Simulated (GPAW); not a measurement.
# Cutoff, mesh and smearing for O/Mg(0001)

Aim: the settings at which the work function of O/Mg(0001) stops moving.

Main program and level: GPAW 26.7.0; GPAW, PAW setups; slab in vacuum.

## 1. The structure

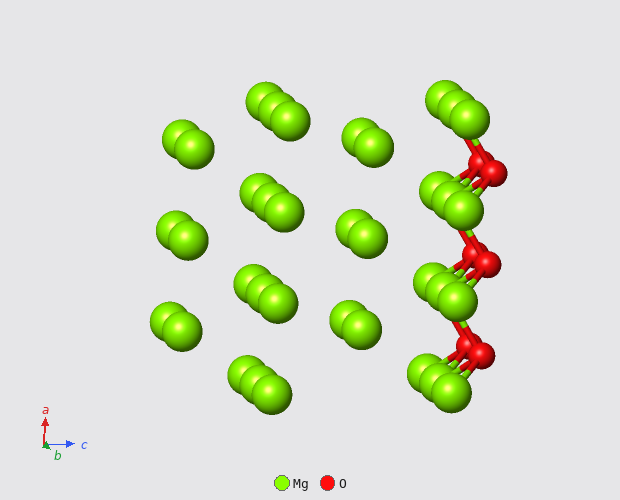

The starting structure, seen from the side, with the c axis across the page (magnesium green, oxygen red). 3×2×1 cells are drawn. Bonds to atoms that aren't drawn are left out. Some periodic images of atoms are drawn too.

The cell holds 5 atoms: 4 Mg and 1 O. Its edges and angles: a = 3.210 Å, b = 3.210 Å, c = 22.874 Å, α = 90.0°, β = 90.0°, γ = 60.0°. Vacuum lies along c.

As a file:

```cif
data_structure
_symmetry_space_group_name_H-M 'P 1'
_symmetry_Int_Tables_number 1
_cell_length_a 3.2100
_cell_length_b 3.2100
_cell_length_c 22.8737
_cell_angle_alpha 90.000
_cell_angle_beta 90.000
_cell_angle_gamma 60.000
_cell_volume 204.12
loop_
_atom_site_label
_atom_site_type_symbol
_atom_site_fract_x
_atom_site_fract_y
_atom_site_fract_z
_atom_site_occupancy
Mg1 Mg 0.66667 0.66667 0.30603 1
Mg2 Mg 0.00000 0.00000 0.41998 1
Mg3 Mg 0.66667 0.66667 0.53393 1
Mg4 Mg 0.00000 0.00000 0.64789 1
O5 O 0.33333 0.33333 0.69397 1
```

## 2. Relaxing the atoms

Forces are removed first; all later runs use this geometry. The lowest 2 atoms are held at bulk positions and keep their forces.

run.py reads:

```python
import json
import numpy as np
from ase import Atoms
from ase.constraints import FixAtoms
from ase.optimize import BFGS
from gpaw import GPAW, PW

slab = Atoms(
    ['Mg', 'Mg', 'Mg', 'Mg', 'O'],
    positions=[
        [3.21000, 1.85329, 7.00000],
        [0.00000, 0.00000, 9.60652],
        [3.21000, 1.85329, 12.21304],
        [0.00000, 0.00000, 14.81956],
        [1.60500, 0.92665, 15.87367]],
    cell=[[3.21, 0.0, 0.0], [1.605, 2.77994, 0.0], [0.0, 0.0, 22.87367]],
    pbc=[True, True, False])

slab.calc = GPAW(mode=PW(500), xc='PBE', kpts={'size': (11, 11, 1), 'gamma': True},
                 occupations={'name': 'fermi-dirac', 'width': 0.1}, nbands='140%',
                 convergence={'density': 0.0001}, maxiter=200,
                 poissonsolver={'dipolelayer': 'xy'},
                 symmetry={'tolerance': 1e-3, 'extra_ids': [1, 1, 0, 0, 0]}, txt='slab.txt')
result = {}
slab.set_constraint(FixAtoms([0, 1]))
path = []
opt = BFGS(slab, maxstep=0.2)
opt.attach(lambda: path.append((slab.get_potential_energy(), slab.positions.tolist(), slab.get_forces().tolist())))
result['relaxed'] = bool(opt.run(fmax=0.05, steps=30))
result['path'] = path
energy = slab.get_potential_energy()
fermi = slab.calc.get_fermi_level()
v = slab.calc.get_electrostatic_potential().mean((0, 1)) - fermi
n = slab.calc.get_pseudo_density().mean((0, 1))
L = slab.cell[2, 2]
z = np.arange(len(v)) * L / len(v)
low, high = slab.positions[:, 2].min(), slab.positions[:, 2].max()
below, above = np.interp([low - 4.8, high + 4.8], z, v)
slopes = [np.interp(x, z, np.gradient(v, z)) for x in (low - 4.8, high + 4.8)]
eps = np.array([[slab.calc.get_eigenvalues(k, s) for k in range(len(slab.calc.get_ibz_k_points()))]
                for s in range(slab.calc.get_number_of_spins())]) - fermi
top, bottom = eps[eps < 0].max(), eps[eps > 0].min()
dipole = slab.get_dipole_moment()[2]
print(f'energy {energy:.4f} eV, Fermi level {fermi:.4f} eV, dipole {dipole:.5f} e A')
print(f'potential 4.8 A off the faces, from the Fermi level: lower {below:.4f} eV, upper {above:.4f} eV')
print(f'slope of the potential there: lower {slopes[0]:.5f}, upper {slopes[1]:.5f} eV/A')
print(f'nearest levels on the mesh: {top:.4f} and {bottom:.4f} eV')
print('magnetic moment', round(slab.get_magnetic_moment(), 3))
result.update(energy=energy, fermi=fermi, dipole=dipole, below=below, above=above, slopes=slopes, edges=[top, bottom],
              z=z.tolist(), v=v.tolist(), n=n.tolist(), positions=slab.positions.tolist(),
              forces=slab.get_forces(apply_constraint=False).tolist(), moments=slab.get_magnetic_moments().tolist())
json.dump(result, open('result.json', 'w'))
```

On the command line:

```
> OMP_NUM_THREADS=1 OPENBLAS_NUM_THREADS=1 python run.py
```

Output:

```text
Step          Energy          fmax
BFGS:    0      -13.033983        3.954356
BFGS:    1      -13.442707        3.706163
BFGS:    2      -14.590545        2.134758
BFGS:    3      -15.073213        0.468758
BFGS:    4      -15.098400        0.092374
BFGS:    5      -15.098738        0.053751
BFGS:    6      -15.098869        0.064734
BFGS:    7      -15.099474        0.094865
BFGS:    8      -15.100451        0.113107
BFGS:    9      -15.101925        0.097432
BFGS:   10      -15.102571        0.046520
energy -15.0779 eV, Fermi level -0.2044 eV, dipole 0.01555 e A
potential 4.8 A off the faces, from the Fermi level: lower 3.7702 eV, upper 3.4660 eV
slope of the potential there: lower -0.00102, upper 0.00141 eV/A
nearest levels on the mesh: -0.0569 and 0.0553 eV
magnetic moment 0.0
```

Wall time 5.8 min (1 thread of Intel Xeon 6975P-C (Granite Rapids), shared host); peak memory 0.25 GiB.

Step by step:

| step | energy less that of the first step (eV) | largest force (eV/Å) |
| --- | --- | --- |
| 1 | 0.0000 | 3.9544 |
| 2 | -0.4134 | 3.7062 |
| 3 | -1.5776 | 2.1348 |
| 4 | -2.0626 | 0.4688 |
| 5 | -2.0881 | 0.0924 |
| 6 | -2.0885 | 0.0538 |
| 7 | -2.0886 | 0.0647 |
| 8 | -2.0893 | 0.0949 |
| 9 | -2.0903 | 0.1131 |
| 10 | -2.0918 | 0.0974 |
| 11 | -2.0924 | 0.0465 |

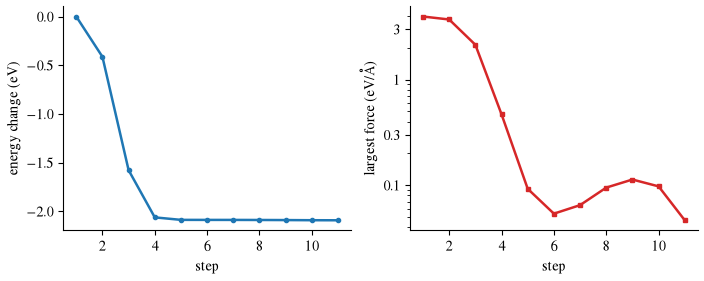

Energy and largest force along the relaxation.

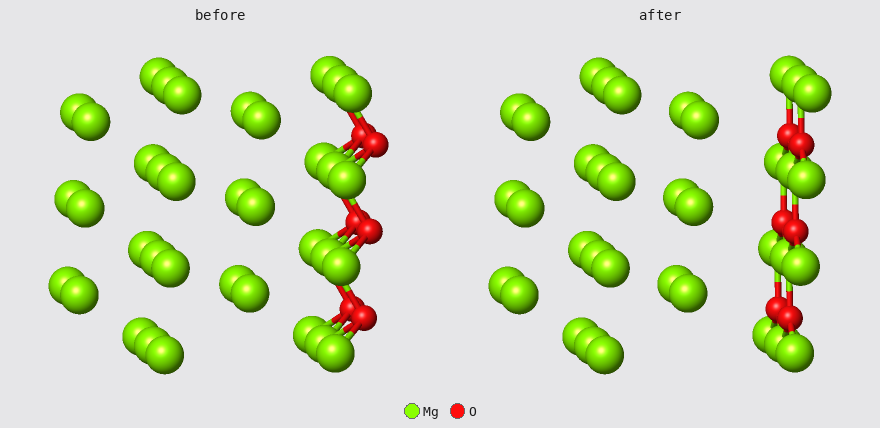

The structure before and after the relaxation, drawn at the same scale. Bonds to atoms that aren't drawn are left out.

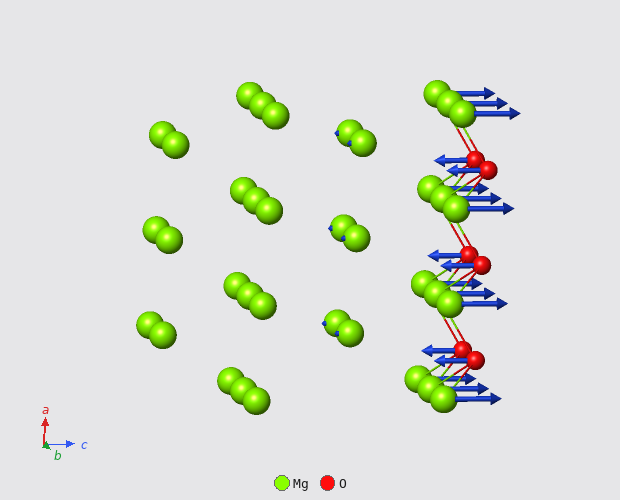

Displacements in the relaxation, exaggerated; the longest in the cell stands for 0.59 Å. Bonds to atoms that aren't drawn are left out. 3×2×1 cells are drawn. Some periodic images of atoms are drawn too.

The atoms that moved most (Å):

| atom | dx | dy | dz | length |
| --- | --- | --- | --- | --- |
| Mg4 | 0.000 | 0.000 | 0.594 | 0.594 |
| O5 | 0.000 | 0.000 | -0.431 | 0.431 |
| Mg3 | 0.000 | 0.000 | -0.057 | 0.057 |

The relaxed structure:

```
Mg O
1.0
     3.21000    0.00000    0.00000
     1.60500    2.77994    0.00000
     0.00000    0.00000   22.87367
Mg O
4 1
Cartesian
  3.2100 1.8533 7.0000
  0.0000 0.0000 9.6065
  3.2100 1.8533 12.1558
  0.0000 0.0000 15.4134
  1.6050 0.9266 15.4422
```

Numbers from this step:

| Quantity | Value |
| --- | --- |
| dipole along the normal | 0.01555 e·Å |
| levels nearest the Fermi level on the mesh | -0.05686, 0.05526 eV from the Fermi level |
| upper work function | 3.466 eV |
| lower work function | 3.770 eV |

The electrostatic potential energy of an electron (without an applied field's), less the Fermi level, planar mean oscillates, so the rows of the table below give means over windows of 1 Å about each position, cut where the curve ends. Its maxima inside the range that stand out by 2 % of the span (Å: eV): 8.3: 1.02, 10.9: 0.848, 13.9: 2.45. Its minima: 7.0: -9.87, 9.6: -9.78, 12.2: -9.86, 15.4: -18.3.

Table of electrostatic potential energy of an electron (without an applied field's), less the Fermi level, planar mean by z; means over each step:

| z (Å) | electrostatic potential energy of an electron (without an applied field's), less the Fermi level, planar mean (eV) |
| --- | --- |
| 0 | 3.71 |
| 1 | 3.77 |
| 2 | 3.77 |
| 3 | 3.77 |
| 4 | 3.71 |
| 5 | 3.24 |
| 6 | -0.127 |
| 7 | -7.70 |
| 8 | -0.441 |
| 9 | -3.54 |
| 10 | -5.64 |
| 11 | 0.00416 |
| 12 | -7.34 |
| 13 | -1.41 |
| 14 | 2.07 |
| 15 | -7.82 |
| 16 | -5.03 |
| 17 | 2.92 |
| 18 | 3.42 |
| 19 | 3.46 |
| 20 | 3.47 |
| 21 | 3.47 |
| 22 | 3.47 |

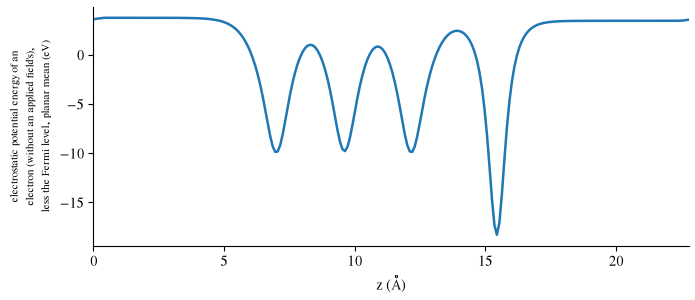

Electrostatic potential energy of an electron (without an applied field's), less the Fermi level, planar mean, plotted against z.

The pseudo valence density, planar mean oscillates, so the rows of the table below give means over windows of 2.67 Å about each position, cut where the curve ends. Its maxima inside the range that stand out by 2 % of the span (Å: e/Å³): 7.1: 1.52, 9.5: 1.48, 12.2: 1.53, 15.4: 2.32. Its minima: 8.4: 0.0878, 10.9: 0.0915, 13.7: 0.0390.

The pseudo valence density, planar mean by z; means over each step:

| z (Å) | pseudo valence density, planar mean (e/Å³) |
| --- | --- |
| 1.33 | 1.2e-5 |
| 4.00 | 0.00403 |
| 6.67 | 0.406 |
| 9.34 | 0.423 |
| 12.02 | 0.418 |
| 14.68 | 0.640 |
| 17.36 | 0.0409 |
| 20.02 | 2.9e-5 |

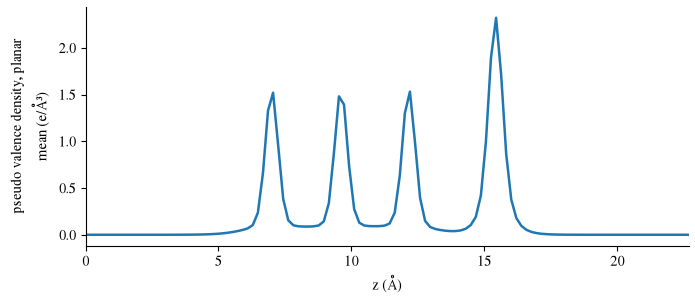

Pseudo valence density, planar mean, plotted against z.

The relaxation lowered the energy of the cell by 2.09 eV (energies extrapolated to zero smearing; the optimiser's log prints free energies). The largest force left on a free atom is 0.047 eV/Å.

## 3. The slab's potential

The work function is the vacuum plateau of the electrostatic potential less the Fermi level; a dipole layer lets the two faces have plateaus of their own.

run.py: that of step 2 with these lines changed.

```diff
@@ -3,4 +3,2 @@
 from ase import Atoms
-from ase.constraints import FixAtoms
-from ase.optimize import BFGS
 from gpaw import GPAW, PW
@@ -12,5 +10,5 @@
         [0.00000, 0.00000, 9.60652],
-        [3.21000, 1.85329, 12.21304],
-        [0.00000, 0.00000, 14.81956],
-        [1.60500, 0.92665, 15.87367]],
+        [3.21000, 1.85329, 12.15579],
+        [-0.00000, -0.00000, 15.41341],
+        [1.60500, 0.92665, 15.44223]],
     cell=[[3.21, 0.0, 0.0], [1.605, 2.77994, 0.0], [0.0, 0.0, 22.87367]],
@@ -20,12 +18,6 @@
                  occupations={'name': 'fermi-dirac', 'width': 0.1}, nbands='140%',
-                 convergence={'density': 0.0001}, maxiter=200,
+                 convergence={'density': 1e-05}, maxiter=200,
                  poissonsolver={'dipolelayer': 'xy'},
-                 symmetry={'tolerance': 1e-3, 'extra_ids': [1, 1, 0, 0, 0]}, txt='slab.txt')
+                 symmetry={'tolerance': 1e-3}, txt='slab.txt')
 result = {}
-slab.set_constraint(FixAtoms([0, 1]))
-path = []
-opt = BFGS(slab, maxstep=0.2)
-opt.attach(lambda: path.append((slab.get_potential_energy(), slab.positions.tolist(), slab.get_forces().tolist())))
-result['relaxed'] = bool(opt.run(fmax=0.05, steps=30))
-result['path'] = path
 energy = slab.get_potential_energy()
```

Output:

```text
energy -15.0779 eV, Fermi level -0.2044 eV, dipole 0.01555 e A
potential 4.8 A off the faces, from the Fermi level: lower 3.7699 eV, upper 3.4661 eV
slope of the potential there: lower -0.00101, upper 0.00141 eV/A
nearest levels on the mesh: -0.0569 and 0.0553 eV
magnetic moment 0.0
```

The job ended after 59 s (1 thread; peak memory 0.25 GiB).

Numbers from this step:

```yaml
levels_nearest_the_fermi_level_on_the_mesh: -0.05687, 0.05526 eV from the Fermi level
```

The electrostatic potential energy of an electron (without an applied field's), less the Fermi level, planar mean oscillates, so the rows of the table below give means over windows of 2 Å about each position, cut where the curve ends. Its maxima inside the range that stand out by 2 % of the span (Å: eV): 8.3: 1.02, 10.9: 0.848, 13.9: 2.45. Its minima: 7.0: -9.87, 9.6: -9.78, 12.2: -9.86, 15.4: -18.3.

The electrostatic potential energy of an electron (without an applied field's), less the Fermi level, planar mean by z; means over each step:

| z (Å) | electrostatic potential energy of an electron (without an applied field's), less the Fermi level, planar mean (eV) |
| --- | --- |
| 0 | 3.74 |
| 2 | 3.77 |
| 4 | 3.67 |
| 6 | -1.26 |
| 8 | -2.33 |
| 10 | -4.27 |
| 12 | -4.68 |
| 14 | 0.719 |
| 16 | -5.28 |
| 18 | 3.39 |
| 20 | 3.47 |
| 22 | 3.48 |

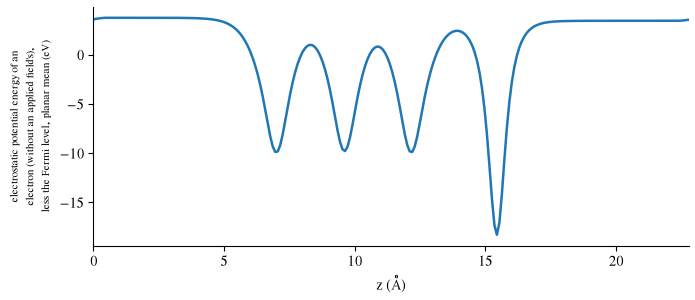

Electrostatic potential energy of an electron (without an applied field's), less the Fermi level, planar mean against z.

The pseudo valence density, planar mean oscillates, so the rows of the table below give means over windows of 2.67 Å about each position, cut where the curve ends. Its maxima inside the range that stand out by 2 % of the span (Å: e/Å³): 7.1: 1.52, 9.5: 1.48, 12.2: 1.53, 15.4: 2.32. Its minima: 8.4: 0.0878, 10.9: 0.0915, 13.7: 0.0390.

The pseudo valence density, planar mean by z; means over each step:

| z (Å) | pseudo valence density, planar mean (e/Å³) |
| --- | --- |
| 1.33 | 1.2e-5 |
| 4.00 | 0.00403 |
| 6.67 | 0.406 |
| 9.34 | 0.423 |
| 12.02 | 0.418 |
| 14.68 | 0.640 |
| 17.36 | 0.0409 |
| 20.02 | 2.9e-5 |

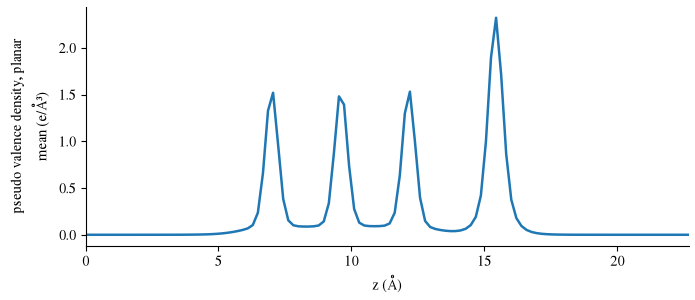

Pseudo valence density, planar mean against z.

Force by atom:

| atom | x (eV/Å) | y (eV/Å) | z (eV/Å) | size |
| --- | --- | --- | --- | --- |
| Mg1 | 0.0000 | 0.0000 | -0.0126 | 0.0126 |
| Mg2 | 0.0000 | 0.0000 | -0.0612 | 0.0612 |
| Mg3 | 0.0000 | 0.0000 | 0.0469 | 0.0469 |
| Mg4 | 0.0000 | 0.0000 | -0.0265 | 0.0265 |
| O5 | 0.0000 | 0.0000 | 0.0446 | 0.0446 |

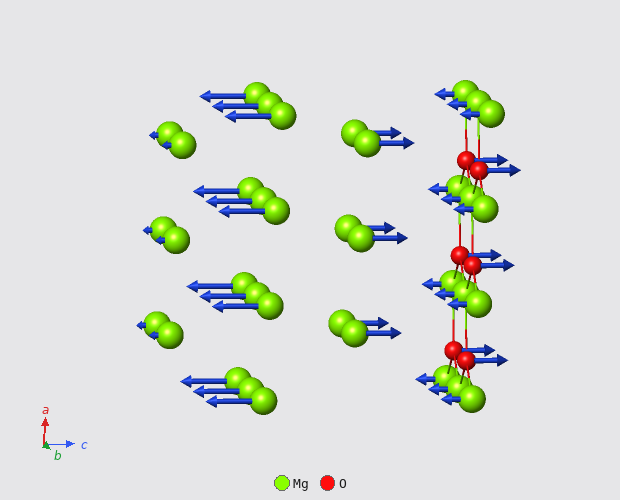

Force as arrows, the longest 0.0612 eV/Å. Bonds to atoms that aren't drawn are left out. 3×2×1 cells are drawn. Some periodic images of atoms are drawn too.

The potential is flat to 0.001 eV/Å where it is read, so the vacuum is wide enough.

## 4. Cutoff 200

The cutoff limits how sharply the smooth valence waves can vary, which tells mostly near the atoms.

run.py: that of step 3 with these lines changed.

```diff
@@ -16,3 +16,3 @@
 
-slab.calc = GPAW(mode=PW(500), xc='PBE', kpts={'size': (11, 11, 1), 'gamma': True},
+slab.calc = GPAW(mode=PW(200), xc='PBE', kpts={'size': (11, 11, 1), 'gamma': True},
                  occupations={'name': 'fermi-dirac', 'width': 0.1}, nbands='140%',
```

Output:

```text
energy 9.4671 eV, Fermi level -0.2226 eV, dipole 0.00039 e A
potential 4.8 A off the faces, from the Fermi level: lower 3.7618 eV, upper 3.8468 eV
slope of the potential there: lower -0.00031, upper 0.01744 eV/A
nearest levels on the mesh: -0.0515 and 0.0455 eV
magnetic moment 0.0
```

Wall time 15 s (1 thread); peak memory 0.15 GiB.

The run finished. A setting was moved off its sound value on purpose, so it serves as a test and not as the result.

The fault put into the input: a cutoff under that of the base run: the energy of the cell lies 25 eV from the base value (ecut = 200).

The two runs compared:

| quantity | this run | sound run | difference |
| --- | --- | --- | --- |
| upper work function (eV) | 3.8468 | 3.4661 | 0.381 |
| lower work function (eV) | 3.7618 | 3.7699 | -0.00813 |

The two runs differ clearly in the upper work function: 3.85 eV against 3.47 eV.

## 5. Cutoff 300

The cutoff limits how sharply the smooth valence waves can vary, which tells mostly near the atoms.

run.py: that of step 4 with these lines changed.

```diff
@@ -16,3 +16,3 @@
 
-slab.calc = GPAW(mode=PW(200), xc='PBE', kpts={'size': (11, 11, 1), 'gamma': True},
+slab.calc = GPAW(mode=PW(300), xc='PBE', kpts={'size': (11, 11, 1), 'gamma': True},
                  occupations={'name': 'fermi-dirac', 'width': 0.1}, nbands='140%',
```

Output:

```text
energy -7.5030 eV, Fermi level -0.2161 eV, dipole 0.00898 e A
potential 4.8 A off the faces, from the Fermi level: lower 3.7751 eV, upper 3.5800 eV
slope of the potential there: lower -0.00533, upper 0.00588 eV/A
nearest levels on the mesh: -0.0537 and 0.0499 eV
magnetic moment 0.0
```

Run time: 23 s. Hardware: 1 thread; peak memory 0.18 GiB.

The run finished. A setting was moved off its sound value on purpose, so it serves as a test and not as the result.

The fault put into the input: a cutoff under that of the base run: the energy of the cell lies 7.6 eV from the base value (ecut = 300).

Side by side:

| quantity | this run | sound run | difference |
| --- | --- | --- | --- |
| dipole along the normal (e·Å) | 0.0089844 | 0.015554 | -0.00657 |
| upper work function (eV) | 3.5800 | 3.4661 | 0.114 |
| lower work function (eV) | 3.7751 | 3.7699 | 0.00518 |

The two runs differ clearly in the upper work function: 3.58 eV against 3.47 eV.

(Continued in part 2 of 2.)

[Logs are printed without paths, hosts, clocks, repeated set-up lines and the standing remarks that a program may print on its own settings, such as how far it seeks lower states.]

[Hosts, paths, dates, database ids (printed as entryN), source tags and the programs' standing remarks are cut or masked in the printed files.]
